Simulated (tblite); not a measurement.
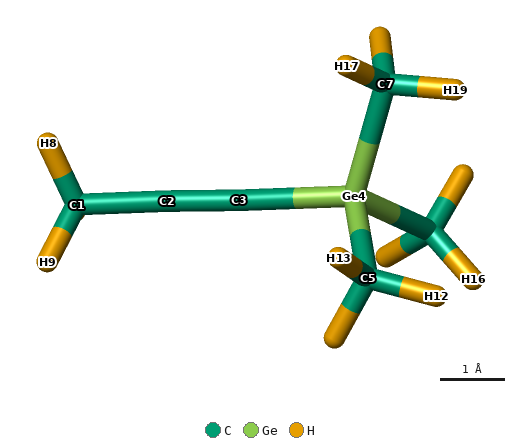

**Figure 1.** The input geometry (stick view, seen at a tilt; atoms are numbered from 1 in the order of the input). Sticks mark near contacts. Bond lengths as drawn: C–C 1.19 to 1.50 Å, C–Ge 1.92 to 1.99 Å and C–H 1.08 to 1.13 Å.

Run report: C₆H₁₂Ge, geometry relaxation (part 1 of 2)

- system: C₆H₁₂Ge (germane, trimethyl-, 1-propynyl-), SMILES CC#[C][Ge]([CH3])([CH3])[CH3]
- method: GFN2-xTB geometry optimisation, gas phase (tblite 0.8.0)

**Log**
```
step      E/eV     max force
  0    -565.71678    3.491
  1    -565.77589    5.709
  2    -565.99666    0.762
  3    -566.02927    0.447
  4    -566.06732    0.470
  5    -566.08297    0.302
  6    -566.09226    0.216
  7    -566.09895    0.253
  8    -566.10553    0.234
  9    -566.10987    0.149
 10    -566.11255    0.118
 11    -566.11420    0.091
 12    -566.11545    0.103
 13    -566.11637    0.066
 14    -566.11696    0.050
 15    -566.11741    0.057
 16    -566.11794    0.054
 17    -566.11871    0.078
 18    -566.11978    0.092
 19    -566.12095    0.106
 20    -566.12187    0.088
 21    -566.12244    0.058
 22    -566.12286    0.046
 23    -566.12328    0.062
 24    -566.12374    0.085
 25    -566.12422    0.070
 26    -566.12467    0.056
 27    -566.12510    0.054
 28    -566.12552    0.065
 29    -566.12587    0.064
 30    -566.12609    0.030
 31    -566.12623    0.027
 32    -566.12638    0.042
 33    -566.12663    0.076
 34    -566.12701    0.092
 35    -566.12748    0.071
 36    -566.12791    0.052
 37    -566.12826    0.047
 38    -566.12855    0.063
 39    -566.12880    0.060
 40    -566.12895    0.030
 41    -566.12902    0.022
 42    -566.12909    0.022
 43    -566.12923    0.053
 44    -566.12954    0.094
 45    -566.13020    0.141
 46    -566.13132    0.173
 47    -566.13290    0.152
 48    -566.13504    0.100
 49    -566.13666    0.099
 50    -566.13619    0.225
 51    -566.13883    0.180
 52    -566.13999    0.110
 53    -566.14248    0.099
 54    -566.14371    0.115
 55    -566.14430    0.155
 56    -566.14405    0.248
 57    -566.14650    0.050
 58    -566.14706    0.048
 59    -566.14738    0.137
 60    -566.14816    0.033
 61    -566.14838    0.029
 62    -566.14871    0.037
 63    -566.14884    0.034
 64    -566.14926    0.039
 65    -566.14962    0.049
 66    -566.14987    0.037
 67    -566.14997    0.033
 68    -566.15012    0.025
 69    -566.15023    0.020
 70    -566.15037    0.024
 71    -566.15044    0.017
 72    -566.15053    0.021
 73    -566.15064    0.021
 74    -566.15078    0.029
 75    -566.15092    0.029
 76    -566.15099    0.018
 77    -566.15106    0.031
 78    -566.15112    0.019
 79    -566.15122    0.014
 80    -566.15128    0.021
 81    -566.15140    0.029
 82    -566.15155    0.025
 83    -566.15181    0.030
 84    -566.15218    0.051
 85    -566.15234    0.058
 86    -566.15289    0.097
 87    -566.15336    0.075
 88    -566.15388    0.028
 89    -566.15425    0.040
 90    -566.15440    0.031
 91    -566.15471    0.032
 92    -566.15513    0.042
 93    -566.15528    0.032
 94    -566.15540    0.033
 95    -566.15551    0.027
 96    -566.15561    0.019
 97    -566.15571    0.015
 98    -566.15573    0.012
 99    -566.15575    0.012
100    -566.15578    0.013
101    -566.15584    0.021
102    -566.15590    0.021
103    -566.15594    0.011
104    -566.15596    0.010
105    -566.15598    0.009
```

**Trajectory as extended XYZ (Å, eV, eV/Å), 25 of the 106 frames kept, from step=0 to step=105**
```
19
Properties=species:S:1:pos:R:3:forces:R:3 step=0 energy=-565.71678
C     3.7824    0.0980   -0.2751   -1.4590  -0.1840   0.4940
C     2.2806    0.0882   -0.1813    3.4910  -0.0330  -0.0310
C     1.0986    0.0488   -0.0743   -1.9970   0.0500   0.0550
Ge   -0.8169    0.0335    0.0302    0.4150   0.0540   0.6860
C    -1.5081   -1.2218   -1.2479   -0.5190  -1.5880  -0.9330
C    -1.3375   -0.6273    1.8289    1.3460   0.5500   0.4430
C    -1.5905    1.7905   -0.2769   -0.7610   0.4680   0.3320
H     4.0675    1.0920   -0.6347    0.1540  -0.4850  -0.2620
H     4.0750   -0.7585   -0.9055    0.0620   0.7150   0.0700
H     4.2373   -0.0376    0.7233   -0.3650   0.0110  -0.3850
H    -0.8795   -2.1419   -1.2261   -0.4410   0.5230  -0.0580
H    -2.5542   -1.5626   -0.9958    1.0240   0.5270  -0.4050
H    -1.4626   -0.8505   -2.2891   -0.2430  -0.2110   0.5800
H    -0.3771   -1.0125    2.2787   -1.2390   0.0630  -0.1810
H    -1.6757    0.2135    2.4739   -0.0210  -0.8510  -0.4160
H    -2.0727   -1.4113    1.6928    0.0360   0.0870   0.4830
H    -1.3639    2.1349   -1.2994   -0.2820   0.1220   0.6690
H    -1.2162    2.4977    0.5000   -0.4180  -0.3110  -0.8470
H    -2.7063    1.6454   -0.1366    1.2160   0.4920  -0.2950
19
Properties=species:S:1:pos:R:3:forces:R:3 step=4 energy=-566.06732
C     3.7507    0.0971   -0.2608   -0.0570  -0.0520   0.0960
C     2.3067    0.0803   -0.1636    0.3650  -0.0120   0.0600
C     1.1079    0.0592   -0.0832   -0.4640   0.0720  -0.0160
Ge   -0.8007    0.0267    0.0402    0.0790  -0.0290  -0.0590
C    -1.5079   -1.2598   -1.2696    0.0970  -0.1310  -0.0100
C    -1.3065   -0.6175    1.8283    0.4150   0.1700   0.1250
C    -1.5991    1.7932   -0.2697   -0.0070  -0.1080   0.1150
H     4.0757    1.0549   -0.6526    0.0810   0.0820  -0.1790
H     4.0796   -0.7136   -0.9050    0.0700   0.0110  -0.1550
H     4.2139   -0.0395    0.7133   -0.0720  -0.0290   0.1580
H    -0.8884   -2.1494   -1.2350   -0.0440  -0.1510  -0.1210
H    -2.5276   -1.5434   -1.0178    0.0450   0.0590  -0.0820
H    -1.4806   -0.8606   -2.2762   -0.0550  -0.0410  -0.0860
H    -0.4166   -1.0285    2.2949   -0.1060  -0.1410   0.1920
H    -1.6827    0.1771    2.4631   -0.0540  -0.0140   0.0190
H    -2.0514   -1.3875    1.7309   -0.2100  -0.2210   0.1390
H    -1.3828    2.1498   -1.2646   -0.0130   0.1890  -0.1390
H    -1.2375    2.5016    0.4637   -0.0140   0.1920  -0.0100
H    -2.6723    1.6787   -0.1514   -0.0570   0.1540  -0.0480
19
Properties=species:S:1:pos:R:3:forces:R:3 step=9 energy=-566.10987
C     3.7540    0.0960   -0.2554   -0.0080   0.0130  -0.0390
C     2.3082    0.0780   -0.1500   -0.0240   0.0340  -0.0810
C     1.1032    0.0799   -0.0947    0.1010   0.0340  -0.0050
Ge   -0.7994    0.0180    0.0370   -0.0370   0.0080   0.0600
C    -1.4924   -1.2816   -1.2848   -0.0030   0.0490  -0.0030
C    -1.2842   -0.6265    1.8499   -0.1060  -0.0710   0.0080
C    -1.6010    1.8033   -0.2695    0.0000   0.0350  -0.0360
H     4.0849    1.0501   -0.6752   -0.0310  -0.0740   0.1190
H     4.0894   -0.7017   -0.9231   -0.0300   0.0240   0.1190
H     4.1967   -0.0439    0.7344    0.0030   0.0250  -0.1470
H    -0.8978   -2.1891   -1.2663   -0.0260  -0.0370  -0.0620
H    -2.5182   -1.5333   -1.0340   -0.0370  -0.0490  -0.0010
H    -1.4872   -0.8751   -2.2905    0.0690  -0.0280  -0.0480
H    -0.4256   -1.0627    2.3501   -0.0190   0.0190   0.0610
H    -1.6842    0.1747    2.4658    0.0900  -0.0140   0.0070
H    -2.0532   -1.3929    1.7668    0.0510   0.0270   0.0400
H    -1.3897    2.1793   -1.2672    0.0130  -0.0210   0.0330
H    -1.2440    2.5320    0.4533    0.0020  -0.0270  -0.0180
H    -2.6791    1.7140   -0.1614   -0.0080   0.0530  -0.0050
19
Properties=species:S:1:pos:R:3:forces:R:3 step=13 energy=-566.11637
C     3.7515    0.0964   -0.2589   -0.0130   0.0050   0.0020
C     2.3076    0.0837   -0.1612   -0.0320   0.0120  -0.0170
C     1.1039    0.0898   -0.0967   -0.0640   0.0170   0.0060
Ge   -0.8027    0.0170    0.0432   -0.0030  -0.0280  -0.0310
C    -1.4914   -1.2836   -1.2901   -0.0050  -0.0170  -0.0070
C    -1.2858   -0.6349    1.8588    0.0340   0.0240  -0.0030
C    -1.6036    1.8084   -0.2716    0.0040  -0.0390   0.0200
H     4.0850    1.0490   -0.6655    0.0280   0.0540  -0.0230
H     4.0890   -0.7041   -0.9146    0.0050  -0.0380  -0.0270
H     4.1968   -0.0421    0.7246    0.0040  -0.0090   0.0470
H    -0.9059   -2.1992   -1.2822   -0.0060   0.0220   0.0120
H    -2.5189   -1.5378   -1.0392    0.0110   0.0060  -0.0460
H    -1.4764   -0.8821   -2.2994    0.0180   0.0120   0.0230
H    -0.4305   -1.0665    2.3698   -0.0010  -0.0040  -0.0120
H    -1.6715    0.1753    2.4698    0.0000   0.0020   0.0250
H    -2.0543   -1.3979    1.7797   -0.0200  -0.0030   0.0360
H    -1.3866    2.1822   -1.2679    0.0210  -0.0310   0.0060
H    -1.2430    2.5352    0.4508    0.0140  -0.0150  -0.0010
H    -2.6828    1.7296   -0.1643    0.0060   0.0300  -0.0110
19
Properties=species:S:1:pos:R:3:forces:R:3 step=18 energy=-566.11978
C     3.7467    0.1005   -0.2615   -0.0340   0.0010   0.0030
C     2.2977    0.0934   -0.1734    0.0420   0.0120   0.0260
C     1.0936    0.1022   -0.0980    0.0300  -0.0190  -0.0180
Ge   -0.8132    0.0066    0.0425    0.0340   0.0310   0.0690
C    -1.4917   -1.2880   -1.2963    0.0060   0.0110   0.0020
C    -1.2836   -0.6353    1.8660   -0.0140  -0.0110   0.0240
C    -1.6031    1.8007   -0.2686    0.0010   0.0110  -0.0130
H     4.0915    1.0553   -0.6647   -0.0250  -0.0840   0.0090
H     4.0846   -0.7084   -0.9133   -0.0340   0.0810   0.0240
H     4.1887   -0.0426    0.7272   -0.0730   0.0160  -0.0530
H    -0.9082   -2.2027   -1.2850    0.0180  -0.0310   0.0040
H    -2.5219   -1.5394   -1.0625   -0.0380  -0.0100  -0.0230
H    -1.4609   -0.8779   -2.3001    0.0190   0.0140  -0.0330
H    -0.4290   -1.0707    2.3742    0.0270  -0.0010  -0.0230
H    -1.6614    0.1768    2.4803    0.0160   0.0180  -0.0030
H    -2.0578   -1.3950    1.8029   -0.0130   0.0020   0.0060
H    -1.3739    2.1670   -1.2644    0.0250  -0.0090  -0.0260
H    -1.2338    2.5265    0.4499    0.0270  -0.0170   0.0180
H    -2.6840    1.7495   -0.1701   -0.0150  -0.0160   0.0060
19
Properties=species:S:1:pos:R:3:forces:R:3 step=22 energy=-566.12286
C     3.7365    0.1052   -0.2632   -0.0120   0.0010   0.0000
C     2.2902    0.1053   -0.1794   -0.0370   0.0000   0.0160
C     1.0865    0.1096   -0.1021   -0.0300  -0.0340   0.0040
Ge   -0.8200   -0.0002    0.0510   -0.0090  -0.0070  -0.0170
C    -1.4912   -1.2912   -1.3023    0.0100   0.0140   0.0110
C    -1.2832   -0.6370    1.8782    0.0080  -0.0010  -0.0040
C    -1.6022    1.7953   -0.2677    0.0210  -0.0010  -0.0050
H     4.0942    1.0518   -0.6656   -0.0170   0.0330  -0.0110
H     4.0738   -0.7019   -0.9124   -0.0150  -0.0200  -0.0250
H     4.1672   -0.0408    0.7267   -0.0070   0.0040   0.0290
H    -0.9079   -2.2081   -1.2850   -0.0260   0.0190  -0.0130
H    -2.5287   -1.5413   -1.0923    0.0310   0.0070  -0.0080
H    -1.4411   -0.8709   -2.3030    0.0280  -0.0230   0.0160
H    -0.4214   -1.0751    2.3720   -0.0030  -0.0020   0.0080
H    -1.6483    0.1823    2.4908    0.0320   0.0020   0.0080
H    -2.0639   -1.3906    1.8270    0.0000   0.0000   0.0000
H    -1.3557    2.1483   -1.2648   -0.0030   0.0220   0.0010
H    -1.2191    2.5131    0.4521   -0.0030   0.0090  -0.0110
H    -2.6852    1.7646   -0.1749    0.0320  -0.0230   0.0010
19
Properties=species:S:1:pos:R:3:forces:R:3 step=26 energy=-566.12467
C     3.7254    0.1088   -0.2640    0.0010   0.0090   0.0010
C     2.2789    0.1121   -0.1783    0.0130  -0.0210  -0.0190
C     1.0754    0.1032   -0.1038    0.0160  -0.0160   0.0150
Ge   -0.8259   -0.0052    0.0546   -0.0230  -0.0110  -0.0030
C    -1.4877   -1.2893   -1.3038   -0.0050  -0.0280  -0.0300
C    -1.2809   -0.6384    1.8850    0.0050   0.0040  -0.0020
C    -1.5952    1.7924   -0.2692    0.0070   0.0090  -0.0010
H     4.0881    1.0545   -0.6677   -0.0390   0.0010   0.0180
H     4.0604   -0.6992   -0.9160   -0.0270   0.0100   0.0310
H     4.1495   -0.0376    0.7302    0.0130   0.0020  -0.0310
H    -0.9131   -2.2096   -1.2882    0.0350  -0.0320   0.0290
H    -2.5271   -1.5402   -1.1128   -0.0290   0.0230   0.0100
H    -1.4196   -0.8717   -2.3033    0.0130   0.0290  -0.0210
H    -0.4172   -1.0794    2.3728    0.0000  -0.0200  -0.0040
H    -1.6301    0.1864    2.4996    0.0060  -0.0070   0.0030
H    -2.0674   -1.3874    1.8426    0.0130   0.0250   0.0080
H    -1.3451    2.1441   -1.2659   -0.0040   0.0130   0.0030
H    -1.2102    2.5083    0.4509    0.0020   0.0190  -0.0030
H    -2.6777    1.7667   -0.1774    0.0030  -0.0100  -0.0040
19
Properties=species:S:1:pos:R:3:forces:R:3 step=31 energy=-566.12623
C     3.7142    0.1133   -0.2640    0.0100  -0.0050  -0.0010
C     2.2695    0.1116   -0.1799   -0.0030  -0.0150   0.0140
C     1.0671    0.0921   -0.1009    0.0040   0.0000   0.0070
Ge   -0.8319   -0.0113    0.0554   -0.0090   0.0040  -0.0010
C    -1.4854   -1.2938   -1.3108    0.0040   0.0110   0.0120
C    -1.2763   -0.6383    1.8903   -0.0050  -0.0040   0.0020
C    -1.5880    1.7922   -0.2704   -0.0100   0.0040  -0.0010
H     4.0727    1.0601   -0.6664   -0.0140   0.0100  -0.0040
H     4.0445   -0.6963   -0.9141    0.0240  -0.0010  -0.0110
H     4.1400   -0.0341    0.7282    0.0200   0.0050   0.0040
H    -0.9120   -2.2162   -1.2841   -0.0190   0.0070   0.0040
H    -2.5300   -1.5335   -1.1300    0.0100   0.0000  -0.0250
H    -1.3982   -0.8683   -2.3067   -0.0020  -0.0230   0.0070
H    -0.4133   -1.0884    2.3713    0.0050  -0.0090  -0.0150
H    -1.6126    0.1892    2.5083    0.0080   0.0030   0.0020
H    -2.0695   -1.3796    1.8572   -0.0100   0.0080   0.0030
H    -1.3373    2.1448   -1.2668    0.0000  -0.0050   0.0030
H    -1.2026    2.5092    0.4490   -0.0050  -0.0050  -0.0010
H    -2.6705    1.7659   -0.1803   -0.0070   0.0150  -0.0010
19
Properties=species:S:1:pos:R:3:forces:R:3 step=35 energy=-566.12748
C     3.7079    0.1146   -0.2638    0.0330   0.0020  -0.0020
C     2.2637    0.1009   -0.1741    0.0200  -0.0100   0.0230
C     1.0615    0.0827   -0.0936    0.0220   0.0080  -0.0050
Ge   -0.8361   -0.0131    0.0570   -0.0690  -0.0020   0.0180
C    -1.4826   -1.2945   -1.3128   -0.0210   0.0020  -0.0170
C    -1.2733   -0.6391    1.8957   -0.0230  -0.0020  -0.0210
C    -1.5879    1.7937   -0.2713    0.0070  -0.0060  -0.0020
H     4.0502    1.0683   -0.6663    0.0000  -0.0230  -0.0090
H     4.0443   -0.6919   -0.9159    0.0130   0.0290  -0.0060
H     4.1446   -0.0279    0.7250   -0.0090   0.0060  -0.0060
H    -0.9187   -2.2217   -1.2757    0.0010  -0.0060   0.0100
H    -2.5318   -1.5271   -1.1568   -0.0240  -0.0030   0.0330
H    -1.3808   -0.8754   -2.3092    0.0400   0.0060  -0.0180
H    -0.4078   -1.1025    2.3612   -0.0340   0.0130  -0.0040
H    -1.5937    0.1930    2.5171    0.0390  -0.0220   0.0030
H    -2.0782   -1.3691    1.8716    0.0140   0.0150  -0.0030
H    -1.3312    2.1438   -1.2673   -0.0100  -0.0080   0.0070
H    -1.1985    2.5091    0.4479   -0.0100  -0.0070   0.0010
H    -2.6710    1.7745   -0.1835    0.0110   0.0080  -0.0020
19
Properties=species:S:1:pos:R:3:forces:R:3 step=39 energy=-566.12880
C     3.7023    0.1169   -0.2635   -0.0190   0.0030   0.0040
C     2.2581    0.0879   -0.1636   -0.0080   0.0040  -0.0030
C     1.0553    0.0732   -0.0862   -0.0120   0.0040  -0.0020
Ge   -0.8481   -0.0167    0.0597    0.0510  -0.0070  -0.0310
C    -1.4835   -1.2961   -1.3187   -0.0010  -0.0090   0.0010
C    -1.2729   -0.6396    1.8989    0.0020   0.0010   0.0020
C    -1.5864    1.7937   -0.2720   -0.0050   0.0030   0.0030
H     4.0259    1.0750   -0.6687    0.0210   0.0060  -0.0080
H     4.0458   -0.6818   -0.9203    0.0070   0.0020  -0.0060
H     4.1471   -0.0196    0.7218    0.0060   0.0010   0.0070
H    -0.9275   -2.2278   -1.2640   -0.0120   0.0020   0.0090
H    -2.5381   -1.5198   -1.1836   -0.0030   0.0110   0.0120
H    -1.3503   -0.8824   -2.3144    0.0110  -0.0020   0.0070
H    -0.4076   -1.1170    2.3487   -0.0040  -0.0180   0.0000
H    -1.5631    0.1949    2.5298    0.0040   0.0130   0.0120
H    -2.0885   -1.3555    1.8894   -0.0300  -0.0100  -0.0070
H    -1.3244    2.1400   -1.2674    0.0000  -0.0010  -0.0080
H    -1.1943    2.5069    0.4473    0.0030   0.0010   0.0080
H    -2.6694    1.7864   -0.1880   -0.0090  -0.0060   0.0010
19
Properties=species:S:1:pos:R:3:forces:R:3 step=44 energy=-566.12954
C     3.7029    0.1190   -0.2631    0.0350   0.0040  -0.0120
C     2.2593    0.0846   -0.1618    0.0250   0.0210  -0.0070
C     1.0567    0.0722   -0.0854    0.0190   0.0040  -0.0090
Ge   -0.8435   -0.0171    0.0556   -0.0580   0.0140   0.0730
C    -1.4836   -1.2971   -1.3173    0.0010   0.0050   0.0000
C    -1.2751   -0.6408    1.8979   -0.0060  -0.0010  -0.0120
C    -1.5876    1.7944   -0.2723    0.0120  -0.0180  -0.0020
H     4.0249    1.0775   -0.6707   -0.0020   0.0000   0.0100
H     4.0506   -0.6766   -0.9223   -0.0080  -0.0040   0.0060
H     4.1530   -0.0161    0.7207   -0.0150   0.0030  -0.0080
H    -0.9364   -2.2325   -1.2551    0.0020  -0.0260   0.0080
H    -2.5402   -1.5101   -1.1836   -0.0110   0.0110   0.0010
H    -1.3410   -0.8888   -2.3135   -0.0010  -0.0040  -0.0120
H    -0.4134   -1.1310    2.3432   -0.0330  -0.0050  -0.0080
H    -1.5527    0.1966    2.5335    0.0140  -0.0340  -0.0250
H    -2.1007   -1.3484    1.8872    0.0230   0.0440  -0.0050
H    -1.3262    2.1412   -1.2682   -0.0040   0.0040   0.0070
H    -1.1954    2.5067    0.4485   -0.0060  -0.0070  -0.0080
H    -2.6712    1.7851   -0.1881    0.0140  -0.0100   0.0020
19
Properties=species:S:1:pos:R:3:forces:R:3 step=48 energy=-566.13504
C     3.7116    0.1450   -0.2701    0.0170  -0.0120  -0.0310
C     2.2677    0.0957   -0.1715    0.0180   0.0520   0.0390
C     1.0653    0.0718   -0.0898    0.0010   0.0050   0.0280
Ge   -0.8371   -0.0238    0.0602    0.0390  -0.0120   0.0620
C    -1.4778   -1.3047   -1.3029   -0.0330  -0.0260  -0.0220
C    -1.2895   -0.6517    1.8948    0.0180   0.0000  -0.0100
C    -1.5858    1.7812   -0.2745    0.0140   0.0010   0.0120
H     4.0301    1.1038   -0.6776   -0.0230   0.0350   0.0040
H     4.0623   -0.6458   -0.9310    0.0240  -0.0500  -0.0220
H     4.1670    0.0115    0.7111   -0.0410  -0.0020   0.0100
H    -1.0146   -2.2803   -1.1863   -0.0010   0.0160   0.0130
H    -2.5532   -1.4233   -1.2109   -0.0360  -0.0330  -0.0450
H    -1.2563   -0.9407   -2.3015   -0.0090  -0.0170  -0.0240
H    -0.4752   -1.2501    2.2989   -0.0820   0.0390   0.0010
H    -1.4562    0.1956    2.5571    0.0280  -0.0840  -0.0170
H    -2.1908   -1.2627    1.8862    0.0690   0.0720  -0.0070
H    -1.3256    2.1377   -1.2662    0.0190  -0.0110  -0.0250
H    -1.1931    2.4870    0.4505   -0.0070   0.0450   0.0190
H    -2.6685    1.7724   -0.1914   -0.0140  -0.0170   0.0160
19
Properties=species:S:1:pos:R:3:forces:R:3 step=52 energy=-566.13999
C     3.7111    0.1622   -0.2780   -0.0080   0.0080   0.0020
C     2.2680    0.1021   -0.1667    0.0000   0.0100  -0.0060
C     1.0659    0.0636   -0.0830    0.0240   0.0110   0.0430
Ge   -0.8362   -0.0328    0.0696    0.0320  -0.0060  -0.1050
C    -1.4774   -1.3125   -1.3003   -0.0350  -0.0120  -0.0260
C    -1.2936   -0.6578    1.8952    0.0000  -0.0020   0.0440
C    -1.5798    1.7725   -0.2746   -0.0060   0.0430   0.0120
H     4.0117    1.1289   -0.6821    0.0030  -0.0050  -0.0080
H     4.0693   -0.6257   -0.9408   -0.0090   0.0080   0.0070
H     4.1686    0.0343    0.7031   -0.0130  -0.0090  -0.0020
H    -1.0724   -2.3091   -1.1368   -0.0370   0.0740  -0.0110
H    -2.5637   -1.3691   -1.2598    0.0560  -0.0430  -0.0550
H    -1.1846   -0.9835   -2.2956   -0.0420  -0.0490   0.0610
H    -0.5243   -1.3308    2.2647   -0.0420   0.0060   0.0210
H    -1.3696    0.1837    2.5790    0.0170  -0.0450   0.0080
H    -2.2432   -1.1883    1.9007    0.0400   0.0410  -0.0140
H    -1.3169    2.1313   -1.2655    0.0240  -0.0390  -0.0080
H    -1.1895    2.4794    0.4508    0.0020   0.0440   0.0220
H    -2.6632    1.7701   -0.1950   -0.0070  -0.0350   0.0150
```

The GFN2-xTB geometry optimisation behind this (19 atoms in its input) took 1.2 s of wall time on one thread of Arm Neoverse N1. The host was shared with other jobs.
